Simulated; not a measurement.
# Short-range order in 63SiO₂–17ZnO–10K₂O–10CaO (mol %) glass

A 63SiO₂–17ZnO–10K₂O–10CaO (mol %) glass at 2.71 g/cm³. 142 atoms were held at 4000 K as a melt, then quenched to 300 K at 200 K/ps, with the pair potential of Pedone and co-workers (2006). After that cell and atoms were relaxed with PBE, which took the density from 2.79 to 2.71 g/cm³. g(r) compares the number of pairs at each distance with that of a uniform spread of atoms, here smoothed by 0.07 Å. Other pairs aren't drawn.

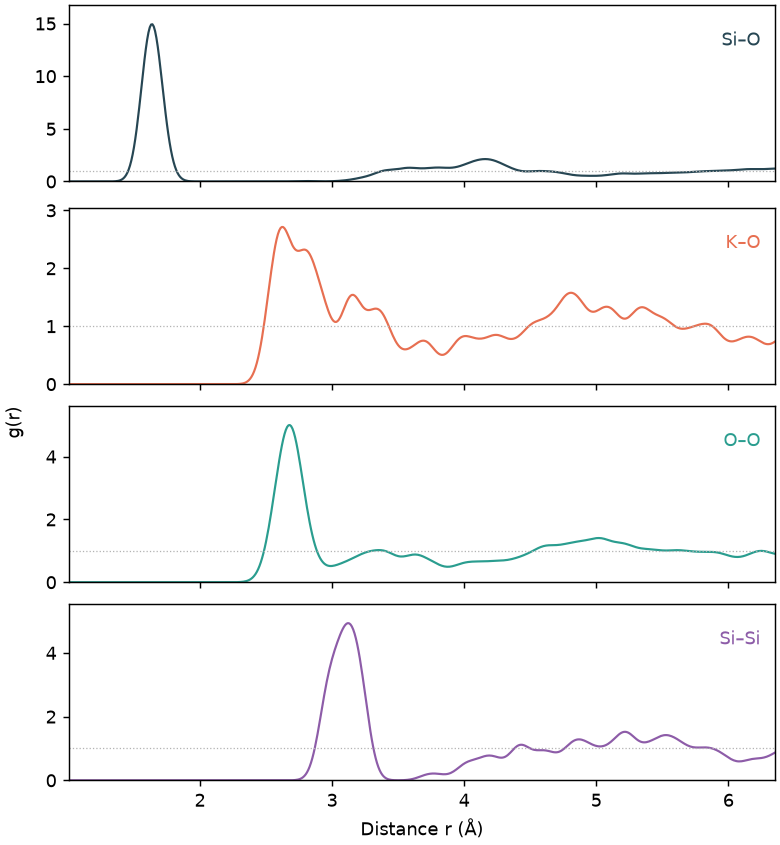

The Si–O bonds average 1.65 Å, with a spread of 0.04 Å, and no Si–O pair lies between 1.74 and 2.79 Å, so neighbours can be counted without a choice of cutoff: every Si atom has four. The first O–O peak is at 2.68 Å, 1.63 times the bond length; in a regular tetrahedron the edge is 1.63 times the distance from the centre to a corner. g(r) of K–O peaks at 2.6 Å. The first shell has no sharp end: counted to 3.6 Å, a K atom has 7.8 O neighbours on average, and 0.1 Å less or more makes that 7.5 or 8.2. The curves end at 6.4 Å, half the width of the periodic box.

Unless a measurement is named, the values are calculated.

The run (cell relaxation, PBE, K10Ca5Zn9Si33O85, 142 atoms, k-mesh 1×1×1, cutoff 420 eV) took 24 min on 4 threads of Arm Neoverse V1, shared host.
